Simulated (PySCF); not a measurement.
Run report: CH8BN, frequency calculation

The run: frequency calculation of CH8BN. Method and program: RKS PBE0-D4/def2-SVP, density fitting (PySCF 2.14.0).

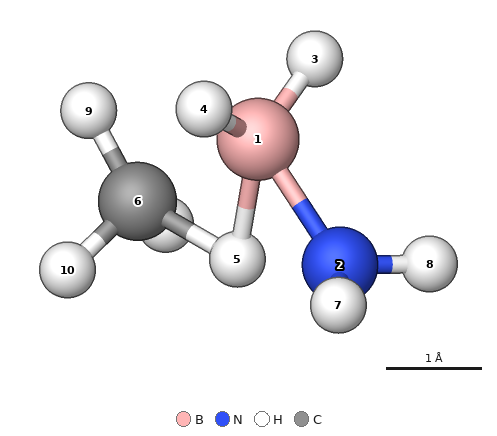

The structure as given in the input (ball-and-stick view, seen at a tilt; atoms are numbered from 1 in the order of the input).

## Input
```python
import json, numpy as np
from pyscf import gto, scf, dft, mp, cc
EV, BOHR = 27.211386245988, 0.529177210903
mol = gto.M(atom="""
B -0.302800 0.159500 -0.723800
N 1.270600 0.344300 -0.566000
H -0.580300 -0.732400 -1.445500
H -0.859400 1.184300 -0.906700
H 0.472500 -0.054400 0.436900
C -0.708100 -0.384100 0.997400
H 1.630500 1.282300 -0.636400
H 1.860100 -0.289800 -1.080400
H -1.766800 -0.468600 0.773400
H -0.627600 0.329000 1.817600
H -0.388600 -1.370200 1.333600
""", basis="def2-svp", charge=0, spin=0, max_memory=7225, verbose=0)
def mean_field(mol, dm=None):
    mf = dft.RKS(mol, xc="pbe0").density_fit()
    mf.conv_tol = 1e-9; mf.grids.level = 4
    mf.kernel(dm0=dm)
    if not mf.converged: mf = mf.newton().run(mf.mo_coeff, mf.mo_occ)
    assert mf.converged
    return mf
def d4(mol):
    from pyscf.dispersion.dftd4 import DFTD4Dispersion
    real = gto.M(atom=[(mol.atom_pure_symbol(i), mol.atom_coord(i)) for i in range(11)], unit='B', charge=mol.charge, spin=None, basis='def2-svp', verbose=0)
    r = DFTD4Dispersion(real, xc="pbe0", atm=True).get_dispersion(grad=True); return r["energy"], r["gradient"]
def energy_and_gradient(mol, dm=None):
    mf = mean_field(mol, dm); e, g = d4(mol)
    return mf, (mf.e_tot + e) * EV, (mf.nuc_grad_method().kernel()[:11] + g) * EV / BOHR
out = {}
from pyscf.hessian import thermo
mf = mean_field(mol); n = mol.natm; h = mf.Hessian().kernel(); x0 = mol.atom_coords()
for i in range(n):
    for a in range(3):
        g = []
        for s in (1, -1):
            x = x0.copy(); x[i, a] += s * 0.005; g.append(d4(mol.set_geom_(x, unit='B', inplace=False))[1])
        h[i, :, a, :] += (g[0] - g[1]) / 0.01
for i in range(n): h[i, i] -= h[i].sum(0)  # translational sum rule: the analytic Hessian lacks the grid's response
w = thermo.harmonic_analysis(mol, h, imaginary_freq=False)['freq_wavenumber']; r = w[w > 0] * 1.239842e-4; T = [298.15, 498.15, 698.15, 898.15]
print("Vibrations: " + " ".join(f"{a:.2f}" for a in w) + f" cm⁻¹, zero-point energy {r.sum() / 2:.6f} eV")
A = [r.sum() / 2 + 8.617333e-5 * t * np.log(1 - np.exp(-r / 8.617333e-5 / t)).sum() for t in T]
out.update(energy=(mf.e_tot + d4(mol)[0]) * EV, converged=True, hessian=(h.transpose(0, 2, 1, 3).reshape(3 * n, -1) * EV / BOHR**2).round(5).tolist(), temperatures=T, free_energy=A)
out['s2'] = mf.spin_square()[0]; out['nelec'] = mol.nelec
print(f"Total energy {out['energy']:.6f} eV, <S^2> {out['s2']:.4f}")
json.dump(out, open("out.json", "w"), default=float)
```

Machine: 4 threads of INTEL XEON PLATINUM @ 2.10GHz, 23 GiB of memory available, shared host.

Launch command:
```bash
OMP_NUM_THREADS=4 python run.py
```

## What the program printed
```
Vibrations: -1338.31 -300.91 -146.71 453.58 460.91 590.01 666.61 671.96 778.87 859.37 928.18 1045.70 1083.46 1112.85 1194.06 1249.91 1421.84 1473.20 1527.01 1999.83 2741.50 2837.60 3163.44 3270.15 3298.04 3677.93 3779.88 cm⁻¹, zero-point energy 2.497408 eV
Total energy -3325.946790 eV, <S^2> 0.0000
```

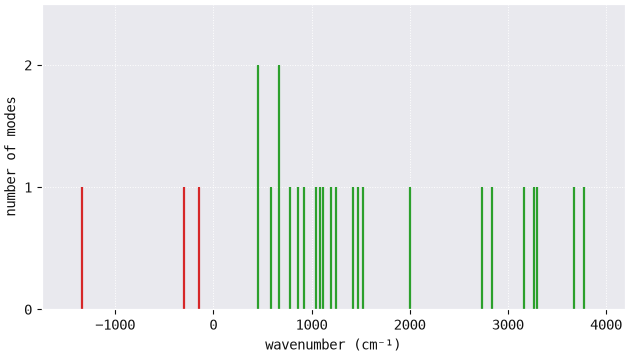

Harmonic vibrational wavenumbers from the force constants; neighbouring modes closer than 23 cm⁻¹ are counted in one stick, and imaginary ones are drawn at negative wavenumbers. 27 modes from 1338i to 3780 cm⁻¹, 3 imaginary beyond 8i (1338i, 301i, 147i cm⁻¹): not a minimum.

## Results in brief

```json
{"quantity": "outcome", "value": "converged"}
{"quantity": "total energy", "value": "−3325.9468 eV"}
{"quantity": "wall time", "value": "56 s (CPU time 3.3 min)"}
{"quantity": "peak memory", "value": "1.1 GiB"}
```

Hardware: 4 threads of Intel Xeon Platinum 8581C. The machine was shared with other jobs.
